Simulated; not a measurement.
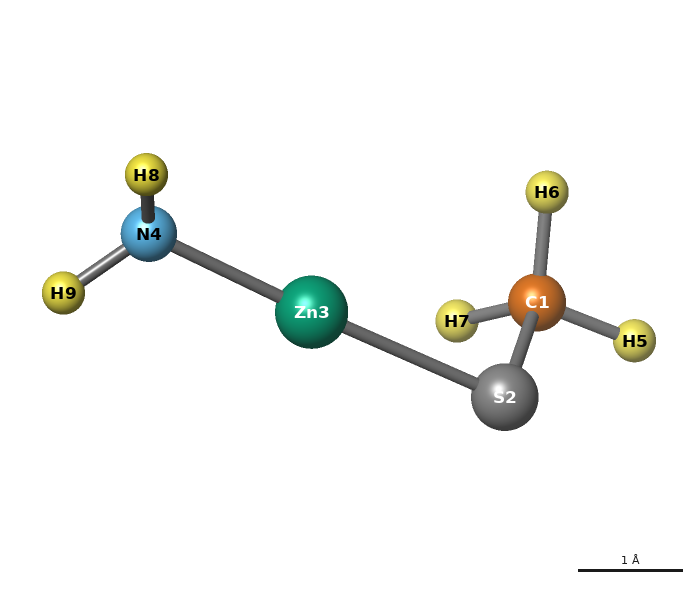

Computed geometry: PBE0-D4/def2-TZVP optimisation.

List the bonds and their lengths.

```csv
bond,length (Å)
C1–S2,1.824
C1–H5,1.090
C1–H6,1.089
C1–H7,1.089
S2–Zn3,2.153
Zn3–N4,1.815
N4–H8,1.010
N4–H9,1.010
```

Time and hardware: a run of the PBE0-D4/def2-TZVP relaxation behind this (9 atoms in its input) took 47 s on 4 threads of Arm Neoverse V1. The host was shared, so the time is rough. The program was a development build.
